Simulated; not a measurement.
Molecular dynamics, with input and output: C2H8AlFS (part 4 of 4)

Continued. System: C2H8AlFS. Method: RKS PBE-D4/def2-SVP.

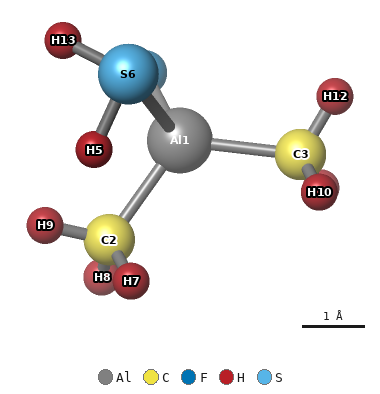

Figure 1. The geometry at step 69 of the log (ball-and-stick view, seen at a tilt; atoms are numbered from 1 in the order of the input).

Trajectory as extended XYZ, continued
```
13
Properties=species:S:1:pos:R:3:forces:R:3 step=58 time_fs=29.0 energy=-22332.83880 temperature=200.8
Al   -0.5536   -0.2091    0.0609    0.0398  -0.6253   0.1734
C     1.1413   -0.2092    1.1677    0.1114   0.0392   0.6720
C    -0.3996   -0.8488   -1.8035    0.4607   0.4623  -0.4460
F    -1.9638   -0.5914    0.9723    0.4249   0.2393  -0.3181
H     0.5004    1.6504    0.6312   -0.3785   0.4574  -0.0313
S    -0.5882    2.3118    0.0169    0.3711   0.0612  -0.2576
H     2.0740    0.0021    0.5607   -0.4563  -0.2770   0.4496
H     1.2021   -1.2504    1.6030    0.1798   0.3122  -0.4364
H     1.1818    0.4147    2.1242   -0.0279  -0.2527  -0.7880
H     0.4825   -0.4343   -2.3909   -0.4225  -0.2506   0.6348
H    -0.2426   -1.9596   -1.7552   -0.3010   0.3255  -0.2298
H    -1.2800   -0.5646   -2.4364    0.0796  -0.4727   0.2840
H    -1.2952    2.3377    1.1699   -0.0811  -0.0188   0.2934
13
Properties=species:S:1:pos:R:3:forces:R:3 step=59 time_fs=29.5 energy=-22332.85279 temperature=210.5
Al   -0.5526   -0.2117    0.0628    0.0741  -0.6107   0.1292
C     1.1410   -0.2127    1.1668    0.0835   0.1368   0.6879
C    -0.4007   -0.8477   -1.8040    0.5300   0.5183  -0.3494
F    -1.9637   -0.5910    0.9711    0.3925   0.2308  -0.2967
H     0.5032    1.6679    0.6357   -0.3748   0.4584  -0.0567
S    -0.5887    2.3137    0.0159    0.3007   0.0420  -0.0851
H     2.0718    0.0064    0.5621   -0.4269  -0.2772   0.4244
H     1.2128   -1.2453    1.6106    0.1783   0.1973  -0.4230
H     1.1751    0.4139    2.1215   -0.0264  -0.2250  -0.7787
H     0.4806   -0.4368   -2.3920   -0.3805  -0.2277   0.6255
H    -0.2445   -1.9550   -1.7529   -0.2973   0.2197  -0.2355
H    -1.2758   -0.5619   -2.4351   -0.0425  -0.4507   0.2097
H    -1.2959    2.3365    1.1762   -0.0107  -0.0120   0.1485
13
Properties=species:S:1:pos:R:3:forces:R:3 step=61 time_fs=30.5 energy=-22332.88685 temperature=234.1
Al   -0.5505   -0.2170    0.0667    0.1472  -0.5897   0.0377
C     1.1404   -0.2196    1.1655   -0.0599   0.2722   0.6270
C    -0.4026   -0.8452   -1.8052    0.5742   0.5966  -0.0613
F    -1.9631   -0.5900    0.9687    0.3222   0.2138  -0.2508
H     0.5061    1.7063    0.6442   -0.3134   0.4352  -0.0829
S    -0.5898    2.3175    0.0138    0.1138   0.0291   0.2384
H     2.0644    0.0131    0.5678   -0.2787  -0.2436   0.3028
H     1.2354   -1.2339    1.6228    0.1735  -0.0766  -0.3592
H     1.1613    0.4108    2.1105   -0.0268  -0.0976  -0.6336
H     0.4743   -0.4434   -2.3899   -0.1919  -0.1294   0.5226
H    -0.2503   -1.9445   -1.7498   -0.2729  -0.0388  -0.2309
H    -1.2681   -0.5598   -2.4312   -0.3115  -0.3751   0.0342
H    -1.2973    2.3341    1.1897    0.1244   0.0038  -0.1440
13
Properties=species:S:1:pos:R:3:forces:R:3 step=62 time_fs=31.0 energy=-22332.90263 temperature=245.0
Al   -0.5495   -0.2197    0.0686    0.1847  -0.5828  -0.0091
C     1.1400   -0.2230    1.1650   -0.1659   0.2982   0.5581
C    -0.4034   -0.8437   -1.8058    0.5396   0.6119   0.1128
F    -1.9628   -0.5895    0.9674    0.2848   0.2055  -0.2267
H     0.5065    1.7271    0.6482   -0.2557   0.4116  -0.0825
S    -0.5903    2.3194    0.0129    0.0062   0.0339   0.3719
H     2.0596    0.0155    0.5719   -0.1672  -0.2105   0.2119
H     1.2473   -1.2284    1.6276    0.1699  -0.2178  -0.3150
H     1.1544    0.4088    2.1026   -0.0296  -0.0026  -0.5046
H     0.4704   -0.4472   -2.3868   -0.0533  -0.0585   0.4337
H    -0.2543   -1.9392   -1.7491   -0.2549  -0.1736  -0.2218
H    -1.2652   -0.5601   -2.4291   -0.4381  -0.3281  -0.0533
H    -1.2976    2.3329    1.1961    0.1796   0.0130  -0.2753
13
Properties=species:S:1:pos:R:3:forces:R:3 step=63 time_fs=31.5 energy=-22332.91548 temperature=253.8
Al   -0.5484   -0.2225    0.0705    0.2220  -0.5778  -0.0564
C     1.1397   -0.2263    1.1646   -0.2847   0.2897   0.4714
C    -0.4041   -0.8422   -1.8064    0.4630   0.6070   0.2914
F    -1.9625   -0.5890    0.9661    0.2464   0.1973  -0.2019
H     0.5062    1.7488    0.6520   -0.1811   0.3810  -0.0730
S    -0.5908    2.3212    0.0119   -0.1053   0.0448   0.4780
H     2.0544    0.0174    0.5764   -0.0391  -0.1685   0.1069
H     1.2596   -1.2233    1.6317    0.1644  -0.3479  -0.2684
H     1.1474    0.4068    2.0935   -0.0345   0.1079  -0.3458
H     0.4663   -0.4511   -2.3828    0.1056   0.0220   0.3256
H    -0.2588   -1.9343   -1.7490   -0.2347  -0.2980  -0.2093
H    -1.2633   -0.5611   -2.4270   -0.5441  -0.2801  -0.1302
H    -1.2974    2.3317    1.2018    0.2220   0.0227  -0.3882
13
Properties=species:S:1:pos:R:3:forces:R:3 step=65 time_fs=32.5 energy=-22332.93215 temperature=265.3
Al   -0.5463   -0.2282    0.0743    0.2931  -0.5711  -0.1518
C     1.1388   -0.2328    1.1641   -0.5155   0.1649   0.2769
C    -0.4051   -0.8387   -1.8074    0.1933   0.5300   0.6079
F    -1.9617   -0.5879    0.9635    0.1679   0.1816  -0.1508
H     0.5045    1.7949    0.6591    0.0085   0.3053  -0.0297
S    -0.5918    2.3250    0.0101   -0.3237   0.0776   0.5952
H     2.0440    0.0201    0.5859    0.2295  -0.0679  -0.1183
H     1.2854   -1.2160    1.6379    0.1427  -0.5321  -0.1863
H     1.1330    0.4039    2.0733   -0.0500   0.3477   0.0211
H     0.4593   -0.4586   -2.3726    0.4383   0.1893   0.0821
H    -0.2695   -1.9270   -1.7502   -0.1928  -0.4732  -0.1792
H    -1.2637   -0.5652   -2.4240   -0.6525  -0.1951  -0.2244
H    -1.2955    2.3296    1.2102    0.2612   0.0429  -0.5428
13
Properties=species:S:1:pos:R:3:forces:R:3 step=66 time_fs=33.0 energy=-22332.93854 temperature=269.7
Al   -0.5452   -0.2312    0.0762    0.3253  -0.5680  -0.1994
C     1.1382   -0.2359    1.1639   -0.6014   0.0576   0.1883
C    -0.4056   -0.8367   -1.8077    0.0176   0.4590   0.7186
F    -1.9613   -0.5873    0.9621    0.1285   0.1742  -0.1248
H     0.5036    1.8191    0.6625    0.1155   0.2645   0.0007
S    -0.5923    2.3269    0.0092   -0.4210   0.0950   0.6049
H     2.0395    0.0212    0.5904    0.3469  -0.0165  -0.2220
H     1.2988   -1.2142    1.6403    0.1232  -0.5694  -0.1588
H     1.1257    0.4036    2.0630   -0.0595   0.4581   0.2022
H     0.4572   -0.4618   -2.3671    0.5822   0.2622  -0.0335
H    -0.2755   -1.9249   -1.7514   -0.1724  -0.5071  -0.1636
H    -1.2662   -0.5680   -2.4233   -0.6409  -0.1627  -0.2327
H    -1.2936    2.3286    1.2125    0.2561   0.0529  -0.5796
13
Properties=species:S:1:pos:R:3:forces:R:3 step=68 time_fs=34.0 energy=-22332.95750 temperature=282.6
Al   -0.5428   -0.2372    0.0800    0.3802  -0.5591  -0.2936
C     1.1366   -0.2423    1.1637   -0.6521  -0.1871   0.0759
C    -0.4065   -0.8327   -1.8079   -0.3367   0.2701   0.7947
F    -1.9604   -0.5860    0.9594    0.0505   0.1600  -0.0726
H     0.5028    1.8692    0.6693    0.3241   0.1908   0.0635
S    -0.5935    2.3308    0.0077   -0.5630   0.1188   0.5363
H     2.0332    0.0233    0.5976    0.4889   0.0679  -0.3703
H     1.3265   -1.2146    1.6440    0.0608  -0.5179  -0.1409
H     1.1106    0.4064    2.0444   -0.0758   0.6031   0.4810
H     0.4573   -0.4661   -2.3565    0.7447   0.3511  -0.1996
H    -0.2888   -1.9244   -1.7550   -0.1331  -0.4506  -0.1352
H    -1.2756   -0.5747   -2.4234   -0.4849  -0.1184  -0.1718
H    -1.2881    2.3272    1.2130    0.1965   0.0712  -0.5673
13
Properties=species:S:1:pos:R:3:forces:R:3 step=69 time_fs=34.5 energy=-22332.97265 temperature=292.9
Al   -0.5416   -0.2403    0.0818    0.4021  -0.5523  -0.3397
C     1.1357   -0.2455    1.1636   -0.6018  -0.2916   0.0656
C    -0.4071   -0.8305   -1.8078   -0.4793   0.1638   0.7535
F    -1.9599   -0.5853    0.9580    0.0125   0.1533  -0.0466
H     0.5035    1.8949    0.6730    0.4110   0.1634   0.0879
S    -0.5942    2.3327    0.0070   -0.5947   0.1203   0.4664
H     2.0318    0.0245    0.5999    0.4962   0.0939  -0.4025
H     1.3405   -1.2167    1.6454    0.0170  -0.4351  -0.1490
H     1.1029    0.4099    2.0366   -0.0792   0.6171   0.5515
H     0.4600   -0.4670   -2.3518    0.7391   0.3572  -0.2343
H    -0.2960   -1.9258   -1.7574   -0.1128  -0.3659  -0.1225
H    -1.2822   -0.5785   -2.4241   -0.3536  -0.1029  -0.1116
H    -1.2845    2.3267    1.2112    0.1436   0.0788  -0.5188
13
Properties=species:S:1:pos:R:3:forces:R:3 step=70 time_fs=35.0 energy=-22332.99106 temperature=305.3
Al   -0.5404   -0.2434    0.0836    0.4200  -0.5434  -0.3847
C     1.1346   -0.2488    1.1635   -0.5000  -0.3635   0.0889
C    -0.4077   -0.8284   -1.8075   -0.5801   0.0573   0.6645
F    -1.9594   -0.5846    0.9566   -0.0245   0.1468  -0.0210
H     0.5051    1.9211    0.6768    0.4762   0.1451   0.1022
S    -0.5949    2.3346    0.0063   -0.5922   0.1125   0.3802
H     2.0315    0.0260    0.6013    0.4568   0.1064  -0.4035
H     1.3546   -1.2199    1.6463   -0.0341  -0.3244  -0.1647
H     1.0949    0.4148    2.0302   -0.0772   0.5835   0.5662
H     0.4645   -0.4671   -2.3477    0.6700   0.3361  -0.2333
H    -0.3034   -1.9281   -1.7600   -0.0909  -0.2534  -0.1105
H    -1.2896   -0.5825   -2.4252   -0.2013  -0.0882  -0.0405
H    -1.2807    2.3264    1.2082    0.0772   0.0851  -0.4438
13
Properties=species:S:1:pos:R:3:forces:R:3 step=72 time_fs=36.0 energy=-22333.02790 temperature=330.1
Al   -0.5378   -0.2498    0.0871    0.4447  -0.5186  -0.4707
C     1.1321   -0.2555    1.1635   -0.1722  -0.3757   0.2189
C    -0.4094   -0.8241   -1.8066   -0.6388  -0.1384   0.3891
F    -1.9585   -0.5832    0.9538   -0.0953   0.1343   0.0286
H     0.5119    1.9743    0.6852    0.5186   0.1379   0.0869
S    -0.5964    2.3385    0.0050   -0.4711   0.0686   0.1844
H     2.0341    0.0297    0.6012    0.2560   0.0924  -0.3224
H     1.3824   -1.2282    1.6471   -0.1502  -0.0616  -0.2032
H     1.0784    0.4287    2.0213   -0.0527   0.3801   0.4391
H     0.4779   -0.4650   -2.3412    0.3696   0.2262  -0.1408
H    -0.3188   -1.9342   -1.7659   -0.0400   0.0129  -0.0864
H    -1.3055   -0.5911   -2.4273    0.1177  -0.0513   0.1042
H    -1.2726    2.3264    1.1991   -0.0863   0.0931  -0.2276
13
Properties=species:S:1:pos:R:3:forces:R:3 step=73 time_fs=36.5 energy=-22333.04031 temperature=338.2
Al   -0.5364   -0.2531    0.0887    0.4521  -0.5028  -0.5110
C     1.1308   -0.2590    1.1635    0.0281  -0.3147   0.3079
C    -0.4104   -0.8219   -1.8060   -0.6041  -0.2224   0.2319
F    -1.9581   -0.5825    0.9524   -0.1288   0.1284   0.0523
H     0.5171    2.0014    0.6897    0.4898   0.1471   0.0542
S    -0.5973    2.3404    0.0044   -0.3532   0.0351   0.0877
H     2.0364    0.0319    0.5999    0.1139   0.0701  -0.2523
H     1.3958   -1.2327    1.6467   -0.2098   0.0689  -0.2182
H     1.0700    0.4372    2.0186   -0.0303   0.2257   0.3182
H     0.4862   -0.4630   -2.3384    0.1672   0.1504  -0.0663
H    -0.3266   -1.9374   -1.7692   -0.0103   0.1450  -0.0731
H    -1.3132   -0.5956   -2.4281    0.2618  -0.0253   0.1649
H    -1.2687    2.3267    1.1936   -0.1766   0.0945  -0.0963
13
Properties=species:S:1:pos:R:3:forces:R:3 step=74 time_fs=37.0 energy=-22333.04580 temperature=341.5
Al   -0.5350   -0.2564    0.0904    0.4570  -0.4851  -0.5490
C     1.1295   -0.2626    1.1636    0.2330  -0.2168   0.3988
C    -0.4116   -0.8198   -1.8053   -0.5384  -0.2956   0.0815
F    -1.9576   -0.5817    0.9510   -0.1608   0.1228   0.0752
H     0.5235    2.0289    0.6944    0.4283   0.1620   0.0057
S    -0.5981    2.3424    0.0038   -0.2036  -0.0028   0.0006
H     2.0390    0.0343    0.5980   -0.0394   0.0419  -0.1729
H     1.4087   -1.2371    1.6459   -0.2667   0.1861  -0.2258
H     1.0615    0.4462    2.0166   -0.0023   0.0524   0.1788
H     0.4948   -0.4607   -2.3359   -0.0465   0.0706   0.0137
H    -0.3345   -1.9402   -1.7727    0.0220   0.2635  -0.0587
H    -1.3202   -0.6002   -2.4284    0.3840   0.0069   0.2114
H    -1.2653    2.3273    1.1879   -0.2667   0.0944   0.0409
13
Properties=species:S:1:pos:R:3:forces:R:3 step=76 time_fs=38.0 energy=-22333.03655 temperature=333.9
Al   -0.5321   -0.2631    0.0935    0.4608  -0.4455  -0.6173
C     1.1271   -0.2697    1.1640    0.6016   0.0502   0.5469
C    -0.4142   -0.8159   -1.8040   -0.3549  -0.4071  -0.1530
F    -1.9569   -0.5801    0.9482   -0.2203   0.1122   0.1175
H     0.5392    2.0848    0.7035    0.2251   0.1959  -0.1270
S    -0.5998    2.3463    0.0026    0.1516  -0.0790  -0.1208
H     2.0435    0.0392    0.5932   -0.3311  -0.0182  -0.0164
H     1.4324   -1.2442    1.6426   -0.3615   0.3538  -0.2105
H     1.0445    0.4641    2.0136    0.0633  -0.2992  -0.0968
H     0.5112   -0.4557   -2.3305   -0.4420  -0.0747   0.1556
H    -0.3500   -1.9437   -1.7801    0.0920   0.4314  -0.0256
H    -1.3314   -0.6092   -2.4276    0.5400   0.0901   0.2509
H    -1.2606    2.3291    1.1771   -0.4246   0.0900   0.2966
13
Properties=species:S:1:pos:R:3:forces:R:3 step=77 time_fs=38.5 energy=-22333.02581 temperature=325.8
Al   -0.5305   -0.2666    0.0950    0.4606  -0.4247  -0.6468
C     1.1261   -0.2733    1.1644    0.7441   0.1998   0.5902
C    -0.4156   -0.8140   -1.8034   -0.2546  -0.4444  -0.2214
F    -1.9565   -0.5794    0.9469   -0.2476   0.1074   0.1369
H     0.5480    2.1135    0.7077    0.0971   0.2091  -0.2028
S    -0.6007    2.3482    0.0020    0.3326  -0.1114  -0.1439
H     2.0448    0.0417    0.5907   -0.4498  -0.0439   0.0484
H     1.4430   -1.2466    1.6401   -0.3951   0.3952  -0.1854
H     1.0363    0.4722    2.0119    0.0971  -0.4549  -0.2097
H     0.5180   -0.4535   -2.3274   -0.5988  -0.1306   0.2049
H    -0.3575   -1.9440   -1.7838    0.1282   0.4717  -0.0073
H    -1.3351   -0.6135   -2.4263    0.5675   0.1401   0.2413
H    -1.2597    2.3303    1.1727   -0.4812   0.0865   0.3956
13
Properties=species:S:1:pos:R:3:forces:R:3 step=79 time_fs=39.5 energy=-22333.00698 temperature=311.3
Al   -0.5274   -0.2735    0.0977    0.4575  -0.3838  -0.6949
C     1.1245   -0.2804    1.1655    0.9122   0.4908   0.5987
C    -0.4185   -0.8106   -1.8022   -0.0685  -0.4810  -0.2437
F    -1.9559   -0.5777    0.9443   -0.2967   0.0991   0.1716
H     0.5658    2.1721    0.7145   -0.1731   0.2174  -0.3496
S    -0.6023    2.3520    0.0007    0.6404  -0.1551  -0.0971
H     2.0439    0.0462    0.5861   -0.6010  -0.0755   0.1310
H     1.4613   -1.2486    1.6340   -0.4271   0.3846  -0.1005
H     1.0205    0.4847    2.0068    0.1577  -0.6868  -0.3502
H     0.5271   -0.4499   -2.3195   -0.7915  -0.1950   0.2441
H    -0.3713   -1.9412   -1.7914    0.1981   0.4549   0.0311
H    -1.3384   -0.6208   -2.4220    0.5191   0.2517   0.1651
H    -1.2614    2.3334    1.1668   -0.5273   0.0787   0.4943
13
Properties=species:S:1:pos:R:3:forces:R:3 step=80 time_fs=40.0 energy=-22333.00359 temperature=308.2
Al   -0.5257   -0.2770    0.0990    0.4548  -0.3646  -0.7130
C     1.1239   -0.2837    1.1662    0.9325   0.6191   0.5628
C    -0.4200   -0.8090   -1.8018    0.0075  -0.4808  -0.1976
F    -1.9557   -0.5769    0.9430   -0.3183   0.0957   0.1868
H     0.5743    2.2022    0.7167   -0.3007   0.2105  -0.4124
S    -0.6030    2.3539    0.0001    0.7482  -0.1649  -0.0265
H     2.0413    0.0482    0.5842   -0.6269  -0.0787   0.1446
H     1.4689   -1.2481    1.6306   -0.4242   0.3338  -0.0426
H     1.0132    0.4886    2.0031    0.1816  -0.7537  -0.3711
H     0.5289   -0.4488   -2.3147   -0.8196  -0.2010   0.2316
H    -0.3776   -1.9381   -1.7951    0.2300   0.3989   0.0500
H    -1.3381   -0.6236   -2.4192    0.4472   0.3106   0.1020
H    -1.2642    2.3352    1.1656   -0.5122   0.0750   0.4853
```

The run was set up as follows.

Input
```yaml
crystal:
  periodic: [false, false, false]
  atoms:
    - {symbol: Al, position_ang: [-0.616522, -0.149208, 0.007283]}
    - {symbol: C, position_ang: [1.106452, -0.128596, 1.155979]}
    - {symbol: C, position_ang: [-0.365724, -0.882085, -1.769243]}
    - {symbol: F, position_ang: [-1.895910, -0.574082, 0.981171]}
    - {symbol: H, position_ang: [0.405318, 1.215794, 0.729480]}
    - {symbol: S, position_ang: [-0.566130, 2.256002, 0.046044]}
    - {symbol: H, position_ang: [2.029333, -0.087483, 0.573716]}
    - {symbol: H, position_ang: [0.930782, -1.183335, 1.422811]}
    - {symbol: H, position_ang: [1.268901, 0.370630, 2.114936]}
    - {symbol: H, position_ang: [0.449285, -0.382521, -2.300586]}
    - {symbol: H, position_ang: [-0.128070, -1.949382, -1.731179]}
    - {symbol: H, position_ang: [-1.271448, -0.769586, -2.371423]}
    - {symbol: H, position_ang: [-1.346367, 2.263952, 1.141012]}
basis:
  gaussian: {orbitals: def2-SVP}
hamiltonian: {xc: pbe, dispersion: d4}
md: {n_steps: 80, timestep: 0.5, temperature: 100, ensemble: nvt_nose_hoover, seed: 828, initial_velocities: maxwell_boltzmann}
```

Command:
```bash
dft run in.yaml --threads 8 --pin off --events-out ev --progress --plain --max-ram 19148MiB
```

Summary

| quantity | value |
| --- | --- |
| outcome | finished |
| mean temperature over the second half | 233 K |
| trajectory | 80 steps, 40 fs |
| ensemble | nvt_nose_hoover |
| temperature in the input | 100 K |
| time step | 0.5 fs |
| potential energy (last step) | −22333.0036 eV |
| mean-field energy (last step) | −22332.7402 eV |
| dispersion energy (last step) | −0.2635 eV |
| SCF solution under orbital rotations (last step) | stable |
| largest force (length of the vector) (last step) | 1.253 eV/Å |
| dipole moment (last step) | 3.47 D |
| hardware | 8 threads of Arm Neoverse V2, 23 GiB of memory available, shared host |
| wall time | 52 s (CPU time 6.1 min) |
| peak memory | 0.66 GiB |

Notes

So short a trajectory is not equilibrated. The mean temperature stays far from the 100 K of the thermostat over the second half: the run isn't equilibrated.
